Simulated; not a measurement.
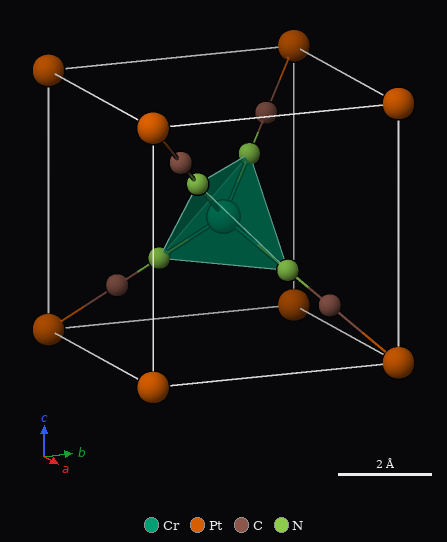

*The structure (polyhedral view of the cell of the calculation, seen slightly off an axis; polyhedra are completed across the faces of the cell). An atom can appear more than once, as a periodic image.*

## Single-point calculation, with input and output: CrPtC₄N₄

System: CrPtC₄N₄ (10 atoms in the cell).
Method: DFT, PBE, plane waves, PAW, spin-polarised.

The structure was made by a generator, so it may or may not be a known phase. Figures and captions count atoms from 1; the log counts them from 0 in places.

Input file:
```yaml
crystal:
  lattice:
    - [5.7607028672, 0.0, 0.0]
    - [0.0, 5.7607028672, 0.0]
    - [0.0, 0.0, 5.7607028672]
  atoms:
    - { symbol: Cr, position: [0.5, 0.5, 0.5], spin: 1.56 }
    - { symbol: Pt, position: [0.0, 0.0, 0.0] }
    - { symbol: C, position: [0.1963057609, 0.1963057609, 0.1963057609] }
    - { symbol: C, position: [0.1963057609, 0.8036942391, 0.8036942391] }
    - { symbol: C, position: [0.8036942391, 0.1963057609, 0.8036942391] }
    - { symbol: C, position: [0.8036942391, 0.8036942391, 0.1963057609] }
    - { symbol: "N", position: [0.3161799862, 0.3161799862, 0.3161799862] }
    - { symbol: "N", position: [0.3161799862, 0.6838200138, 0.6838200138] }
    - { symbol: "N", position: [0.6838200138, 0.3161799862, 0.6838200138] }
    - { symbol: "N", position: [0.6838200138, 0.6838200138, 0.3161799862] }
basis:
  ecutwfc: 420
  xc_grid: 1
kpoints:
  mp_grid: { grid: [6, 6, 6] }
hamiltonian:
  xc: pbe
scf:
  occupations: { method: gaussian, width: 0.01 }
  algorithm: direct_min
output:
  forces: true
  eigenvalues: true
  stress: true
magnetization:
  spin_polarized: true
```

Hardware: 1 thread of AMD EPYC (Zen 3), 16 GiB of memory available, shared host.

Run as:
```bash
dft run input.yaml --threads 1 --pin off --max-ram 2560MiB --backend cpu --events-out ev --progress --plain --runs-dir out
```

Output:
```
Engine: dft, x86_64-unknown-linux-gnu
Pseudopotentials: kind: paw
Pseudopotential: Cr, paw, valence charge 14, recommended cutoff 420 eV (normal), Cr.paw
Pseudopotential: Pt, paw, valence charge 18, recommended cutoff 420 eV (normal), Pt.paw
Pseudopotential: C, paw, valence charge 4, recommended cutoff 420 eV (normal), C.paw
Pseudopotential: N, paw, valence charge 5, recommended cutoff 420 eV (normal), N.paw
Functional definition: PBE
  parameter kappa = 0.804
  parameter beta = 0.06672455060314922
  exchange = pbe_x(kappa = kappa, mu = beta*pi^2/3)
  correlation = pbe_c(beta = beta)
Crystal: 10 atoms, lattice volume = 191.173 Å³
Basis set: ecut = 420 eV, 3743 PW (Γ)
Bands: 45, of which v1, the nominal top of the filled ones, is band 34 counted from 1 (33 counted from 0)
Symmetry: 24 space group operations
Space group: P-43m (ITA 215), of the structure as read, at distance tolerance 5.8e-5 Å
Magnetic group: BNS 215.70 (UNI 1572), of the structure as read, at distance tolerance 5.8e-5 Å
k-points: 20 of 216 (time reversal used)
Non-local potential: Cr, projectors of the file, l = 0: 3, l = 1: 2, l = 2: 3, l = 3: 1
Non-local potential: Pt, projectors of the file, l = 0: 3, l = 1: 2, l = 2: 2, l = 3: 1
Non-local potential: C, projectors of the file, l = 0: 2, l = 1: 2, l = 2: 1
Non-local potential: N, projectors of the file, l = 0: 2, l = 1: 2, l = 2: 1
PAW form: soft (Blöchl's): semilocal exchange-correlation on the pseudo side does not see the compensation charge
PAW one-centre angular grid: Cr, 590 points (default); XC on 64 Gauss nodes
PAW one-centre angular grid: Pt, 590 points (default); XC on 64 Gauss nodes
PAW one-centre angular grid: C, 110 points (default); XC on 64 Gauss nodes
PAW one-centre angular grid: N, 110 points (default); XC on 64 Gauss nodes
Initial density: superposition of atomic densities (chi_scale 0.1, normalization cell, long waves kept (reshape's long-wave potential 0.13 eV rms))
Starting moments: Σ|m| = 1.56 μB on 1 of 10 sites
Initial wavefunctions: pseudopotential atomic-orbital guess
Functional: x = pbe(κ = 0.804, μ = 0.2195149727645171), c = pbe(β = 0.06672455060314922)
SCF iter   1: F=—  HF=-18445.880635 eV  |F-HF|=—  |Δ(HF+E_count)|=         —  Δρ=9.15e-2 (↑9.15e-2 ↓7.02e-2)  dr2=8.04e1  dr2_m=2.08e0  M=2.000 μB ∫|m|=3.640 μB  β_m=0.30  ethr=1.00e-1  ⟨swp⟩=3.0  Hψ=5438  notcnv=0
Mixer restart at iter 1: flushing history
preconditioner: auto → Resta (q_TF=auto, 2.297 Å⁻¹)  ε∞=4.2  [insulator: Δε(μ)=0.062 eV  Ē_g=10.851 eV  σ=0.010 eV  W_gap=1.00  n_scr=32 (ndim 8)  ℏωp=19.4 eV  f_vac=0.197  D(μ)=0.00/eV (n_scr^D=0)  ε∞_Penn≈4.2]
spin=Collinear: Resta preconditioning applied to the charge; magnetization (m = ρ↑ − ρ↓) channel mixes plain (no charge-response kernel on spin).
SCF iter   2: F=—  HF=-18438.024762 eV  |F-HF|=—  |Δ(HF+E_count)|=    7.86e0  Δρ=4.01e-2 (↑4.01e-2 ↓3.48e-2)  dr2=1.26e1  dr2_m=1.55e-1  M=2.000 μB ∫|m|=2.206 μB  β_m=0.28  ethr=1.00e-1  ⟨swp⟩=3.5  Hψ=3806  notcnv=0
SCF iter   3: F=—  HF=-18436.878921 eV  |F-HF|=—  |Δ(HF+E_count)|=    1.15e0  Δρ=2.22e-2 (↑2.22e-2 ↓2.15e-2)  dr2=2.51e0  dr2_m=7.79e-2  M=2.000 μB ∫|m|=2.255 μB  ethr=1.86e-2  ⟨swp⟩=3.5  Hψ=3853  notcnv=0
Mixer restart at iter 3: flushing history
SCF iter   4: F=—  HF=-18436.655126 eV  |F-HF|=—  |Δ(HF+E_count)|=   2.24e-1  Δρ=1.37e-2 (↑1.37e-2 ↓1.18e-2)  dr2=1.66e0  dr2_m=8.00e-3  M=2.000 μB ∫|m|=2.348 μB  ethr=3.69e-3  ⟨swp⟩=4.2  Hψ=5207  notcnv=0
iter 5 solved again at ethr=2.40e-4 eV; its pass at ethr=2.44e-3 eV (dr2=1.63e-1 eV) is discarded
SCF iter   5: F=—  HF=-18436.224433 eV  |F-HF|=—  |Δ(HF+E_count)|=   4.31e-1  Δρ=2.84e-3 (↑2.84e-3 ↓2.80e-3)  dr2=1.47e-1  dr2_m=1.29e-3  M=2.000 μB ∫|m|=2.371 μB  ethr=2.40e-4  ⟨swp⟩=5.6  Hψ=7969  notcnv=0  defer=16
Mixer restart at iter 5: flushing history
eigensolver tolerance schedule: the retry pair's looser diagonalisation over-reported the residual by 0.11 of it (diagonalisation noise at 0.12 of the residual, at the tolerance the schedule requests for it); recorded, not acted on — ethr = c·dr2/N_el stays at c = 1.0e-1
SCF iter   6: F=—  HF=-18436.214774 eV  |F-HF|=—  |Δ(HF+E_count)|=   9.66e-3  Δρ=6.97e-4 (↑5.26e-4 ↓6.97e-4)  dr2=5.76e-3  dr2_m=4.55e-5  M=2.000 μB ∫|m|=2.383 μB  ethr=2.17e-4  ⟨swp⟩=2.8  Hψ=3656  notcnv=0  defer=9
Mixer restart at iter 6: flushing history
SCF iter   7: F=—  HF=-18436.213892 eV  |F-HF|=—  |Δ(HF+E_count)|=   8.82e-4  Δρ=4.32e-4 (↑4.32e-4 ↓3.36e-4)  dr2=1.11e-3  dr2_m=1.91e-5  M=2.000 μB ∫|m|=2.390 μB  ethr=8.47e-6  ⟨swp⟩=5.3  Hψ=5426  notcnv=0  defer=16
SCF iter   8: F=—  HF=-18436.213488 eV  |F-HF|=—  |Δ(HF+E_count)|=   4.04e-4  Δρ=1.26e-4 (↑1.26e-4 ↓9.06e-5)  dr2=8.05e-5  dr2_m=1.93e-6  M=2.000 μB ∫|m|=2.390 μB  ethr=1.63e-6  ⟨swp⟩=3.5  Hψ=3999  notcnv=0  defer=3
SCF iter   9: F=—  HF=-18436.213472 eV  |F-HF|=—  |Δ(HF+E_count)|=   1.59e-5  Δρ=2.97e-5 (↑2.27e-5 ↓2.97e-5)  dr2=6.08e-6  dr2_m=1.11e-7  M=2.000 μB ∫|m|=2.391 μB  ethr=1.18e-7  ⟨swp⟩=2.6  Hψ=3261  notcnv=0  defer=1
Mixer restart at iter 9: flushing history
SCF iter  10: F=—  HF=-18436.213471 eV  |F-HF|=—  |Δ(HF+E_count)|=   1.03e-6  Δρ=1.05e-5 (↑1.05e-5 ↓8.25e-6)  dr2=5.43e-7  dr2_m=4.03e-8  M=2.000 μB ∫|m|=2.391 μB  ethr=8.94e-9  ⟨swp⟩=3.0  Hψ=3474  notcnv=0  defer=1
Mixer restart at iter 10: flushing history
SCF iter  11: F=—  HF=-18436.213471 eV  |F-HF|=—  |Δ(HF+E_count)|=   2.55e-9  Δρ=6.94e-6 (↑5.89e-6 ↓6.94e-6)  dr2=2.92e-7  dr2_m=7.84e-9  M=2.000 μB ∫|m|=2.392 μB  ethr=7.99e-10  ⟨swp⟩=4.0  Hψ=4591  notcnv=0  defer=1
SCF iter  12: F=-18436.213471 eV  HF=-18436.213471 eV  |F-HF|=2.09e-8  |Δ(HF+E_count)|=   7.92e-8  Δρ=2.13e-6 (↑2.13e-6 ↓1.39e-6)  dr2=2.47e-8  dr2_m=1.43e-9  M=2.000 μB ∫|m|=2.392 μB  ethr=4.29e-10  ⟨swp⟩=3.0  Hψ=3331  notcnv=0  defer=1
SCF iter  13: F=-18436.213471 eV  HF=-18436.213471 eV  |F-HF|=2.38e-8  |Δ(HF+E_count)|=   1.20e-9  Δρ=2.26e-6 (↑2.26e-6 ↓1.49e-6)  dr2=2.80e-8  dr2_m=1.63e-9  M=2.000 μB ∫|m|=2.392 μB  ethr=3.64e-11  ⟨swp⟩=4.3  Hψ=4627  notcnv=0
SCF 1 converged in 13 iterations: F = -18436.213471 eV  dr2 = 2.80e-8
  Residual-converged pass: ⟨swp⟩=2.0  Hψ=2654  notcnv=0  max |occ|·‖R‖ = 6.4e-6 eV (tolerance 6.7e-6 eV)  dr2=2.80e-8  dr2_m=1.66e-9  dr2_onsite=1.40e-9  max |Δocc| = 5.9e-104
  greatest PAW one-centre occupation: 1.000 electrons in one spin orbital (limit 2), on the Pt atom at site 1 (counted from 0), in its partial waves of l = 0
```

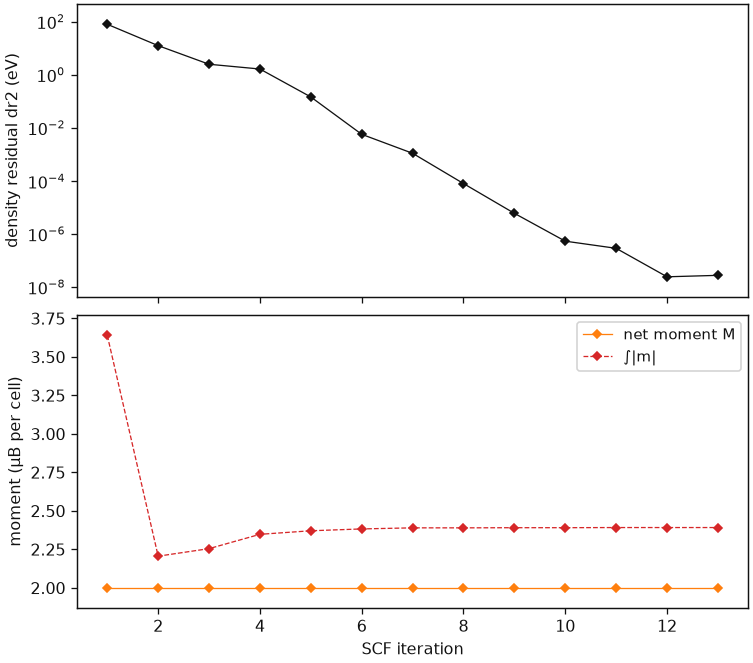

*Convergence of the self-consistent field: density residual dr2 and magnetic moment against the SCF iteration.*

The residual falls almost steadily, with no more than small rises. The net moment stays at 2.0 μB per cell.

```
the search or the solves at the SCF's close seem to have found levels that the self-consistency loop had missed (the run counts 1). By its estimate they hold under 1e-12 electrons; where the run keeps them, the occupations were computed again with them
SCF converged after 13 iterations
Magnetization: 2.0000 μB (35.0000 up, 33.0000 down)
Absolute magnetization: 2.3923 μB (∫|ρ↑−ρ↓|, with the PAW one-centre terms)
Spin contamination: 0.0878 ħ² per cell (⟨S²⟩ above its minimum at these occupations)
Per-site moments (μB) at R_I (Å): [(1.4146795595200494, 0.7565765039626665), (0.04666086961799841, 0.8079660273067235), (0.022489764449159545, 0.4933849172233442), (0.022489764449159604, 0.4933849172233445), (0.022489764449159604, 0.4933849172233445), (0.022489764449159566, 0.4933849172233445), (-0.019998517276099553, 0.4933849172233442), (-0.019998517276099553, 0.4933849172233445), (-0.019998517276099487, 0.4933849172233445), (-0.01999851727609963, 0.4933849172233445)]
Free energy (F): -18436.213471 eV
Harris-Foulkes:  -18436.213471 eV  (|F-HF|=2.38e-8)
Internal energy: -18436.213471 eV  (E = F + TS)
E sigma→0 (E₀):  -18436.213471 eV
Fermi energy:    2.693134 eV
--- Per-component energies (eV) ---
  E_band       = -1114.789193
  E_kinetic    = 1826.307528
  E_local      = -8375.330446  (includes V_loc(G=0)·N_el)
  E_nonlocal   = 574.054711
  E_hartree    = 3244.124646
  E_xc         = -817.925276
  E_vxc        = -1001.994301  (∫ρ·V_xc dr)
  E_paw        = -11552.347797  (= ΣΔE_a)
  E_vpaw       = -626.072756  (= ΣTr[D̂ρ^β])
  E_aug_tail   = 0.000954  (compensation charges beyond the density's cutoff)
  E_ewald      = -3335.097791
  E_smearing   = -0.000000  (= −TS)
  E_closure    = -0.000000  (closes the sum)
  Σ components = -18436.213471   (vs F -18436.213471, Δ=0.00e0)
--- Forces (eV/Å), atoms counted from 1 ---
  atom   1  Cr    -0.00000000    -0.00000000     0.00000000
  atom   2  Pt    -0.00000000     0.00000000     0.00000000
  atom   3  C     -0.00167893    -0.00167893    -0.00167893
  atom   4  C     -0.00167893     0.00167893     0.00167893
  atom   5  C      0.00167893    -0.00167893     0.00167893
  atom   6  C      0.00167893     0.00167893    -0.00167893
  atom   7  N     -0.00002751    -0.00002751    -0.00002751
  atom   8  N     -0.00002751     0.00002751     0.00002751
  atom   9  N      0.00002751    -0.00002751     0.00002751
  atom  10  N      0.00002751     0.00002751    -0.00002751
  max |Σ_I F_I| component: 1.28e-16 eV/Å
--- Stress (GPa, compression-positive) ---
       -0.002583       0.000000       0.000000
       -0.000000      -0.002583       0.000000
        0.000000       0.000000      -0.002583
  P = ⅓ Tr σ = -0.0026 GPa (-0.026 kbar)
--- Band table (eV; the first three rows and the last of 40) ---
  k-point 0 ↑: bands = ["-96.6696", "-71.1157", "-50.8735", "-50.8735", "-50.8735", "-42.4635", "-42.4635", "-42.4635", "-15.6300", "-15.4471", "-15.4471", "-15.4471", "-6.7875", "-5.9051", "-5.9051", "-5.9051", "-4.5741", "-3.9532", "-3.9532", "-3.9532", "-3.0860", "-3.0860", "-1.9357", "-1.9357", "-1.9357", "-1.4077", "-1.4077", "-1.4077", "-0.9508", "-0.9508", "1.5842", "1.5842", "1.6166", "1.6166", "1.6166", "2.9423", "2.9423", "2.9423", "6.9996", "6.9996", "6.9996", "7.3082", "7.3082", "7.3082", "7.4749"]
  k-point 1 ↑: bands = ["-96.6696", "-71.1157", "-50.8735", "-50.8735", "-50.8735", "-42.4635", "-42.4635", "-42.4635", "-15.6209", "-15.4563", "-15.4471", "-15.4471", "-6.7441", "-5.9937", "-5.9045", "-5.9045", "-4.4982", "-3.9759", "-3.9593", "-3.9593", "-3.0344", "-3.0258", "-2.0671", "-1.9123", "-1.9123", "-1.7401", "-1.4392", "-1.4392", "-0.8408", "-0.6064", "1.0965", "1.4996", "1.6058", "1.6058", "2.0767", "2.9602", "3.0277", "3.0277", "6.9623", "6.9623", "7.0353", "7.2459", "7.2459", "7.2808", "7.4828"]
  k-point 2 ↑: bands = ["-96.6696", "-71.1157", "-50.8735", "-50.8735", "-50.8734", "-42.4635", "-42.4635", "-42.4635", "-15.5987", "-15.4787", "-15.4470", "-15.4470", "-6.6196", "-6.1959", "-5.9033", "-5.9033", "-4.3342", "-4.0444", "-3.9713", "-3.9713", "-2.8859", "-2.8484", "-2.3416", "-2.1799", "-1.8572", "-1.8572", "-1.5086", "-1.5086", "-0.6289", "-0.1613", "0.6709", "1.2932", "1.5848", "1.5848", "2.4198", "3.0005", "3.2075", "3.2075", "6.8190", "6.8190", "7.1260", "7.1820", "7.1820", "7.2497", "7.4048"]
  k-point 19 ↓: bands = ["-96.6343", "-69.2587", "-50.8305", "-50.8305", "-50.8305", "-40.6547", "-40.6547", "-40.6547", "-15.5370", "-15.4390", "-15.4390", "-15.4390", "-6.7788", "-5.8043", "-5.8043", "-5.8043", "-4.3849", "-3.8948", "-3.8948", "-3.8948", "-2.5156", "-2.5156", "-2.4066", "-2.4066", "-2.4066", "-1.2194", "-1.2194", "-1.2194", "-0.5679", "-0.5679", "1.9026", "1.9026", "1.9026", "3.3289", "3.3289", "3.7382", "3.7382", "3.7382", "6.9772", "6.9772", "6.9772", "7.5853", "7.5853", "7.5853", "7.9998"]
```

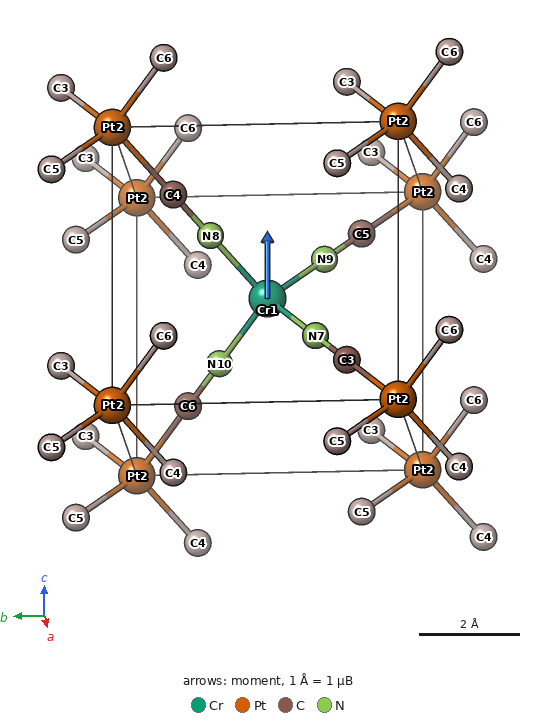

*Magnetic moments of the sites as blue arrows (ball-and-stick view of the cell of the calculation, seen at an oblique angle; neighbours outside the cell are drawn fainter; atoms are numbered from 1 in the order of the input); small moments hardly show. The run is collinear, so the axis drawn is arbitrary.*

Site moments: Cr1 (1.41 μB). They are counted near the atoms and needn't add up to the moment of the cell.

Key numbers:

| quantity | value |
| --- | --- |
| outcome | converged |
| space group (tolerance 0.01 Å) | P-43m (215) |
| electrons treated | 68 |
| free energy | −18436.2135 eV |
| Fermi energy | 2.693 eV |
| gap on the k-point mesh | 0.30 eV |
| net moment of the cell | 2.00 μB |
| integrated absolute moment | 2.39 μB |
| pressure | 0.00 GPa |
| largest force (length of the vector) | 0.003 eV/Å |
| wall time | 2.5 min |
| peak memory | 0.92 GiB |

Remarks:

Settings chosen away from the usual ones: scf.algorithm set to direct_min; basis.xc_grid set to 1. Semilocal DFT without U tends to delocalise the d electrons of such compounds and to underestimate the gap. Spin–orbit coupling is left out, which matters for Pt.
